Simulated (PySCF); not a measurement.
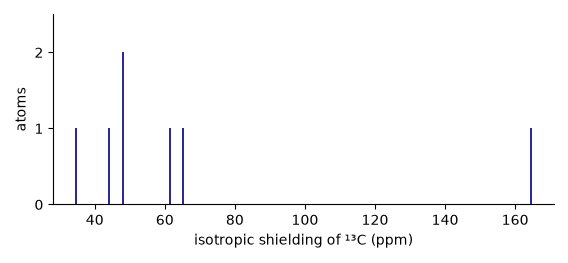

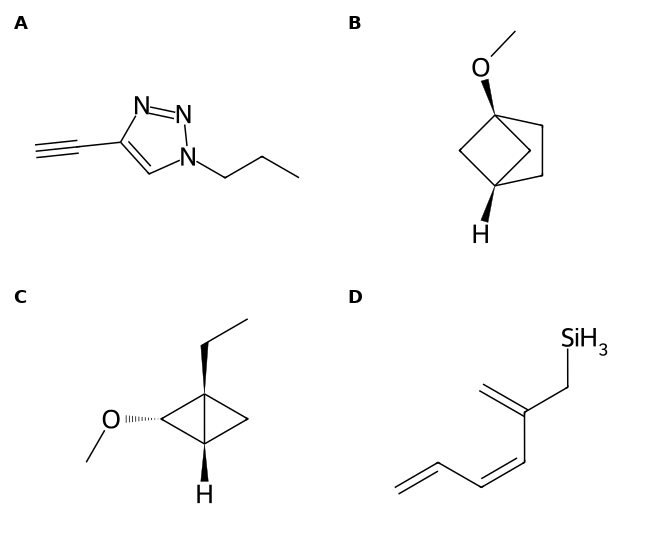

The sticks are computed shieldings of one of the molecules, for one fixed geometry (GFN2-xTB) with near-equal lines merged to their mean. Low shielding means a high chemical shift. Method: GIAO PBE0/pcSseg-1 NMR shielding, non-relativistic, gas phase (PySCF 2.14.0).

> Match the spectrum to a structure.

D, `C=C/C=C\C(=C)C[SiH3]`. Its 7 C atoms give lines at 34.6, 44.2, 48.1 (2 atoms), 61.5, 65.1, 164.5 ppm.

The geometry is semi-empirical. Around Si such bond lengths and angles can be off by a tenth of an ångström or more and by several degrees, and values that hang on the shape move with them.

Time and hardware: 4 timed runs behind this (PBE0/pcSseg-1 NMR shielding; inputs of 19 to 20 atoms) took 51 to 68 s of wall time each, on one thread of Arm Neoverse N1. The hosts were shared with other jobs, which can slow a run.
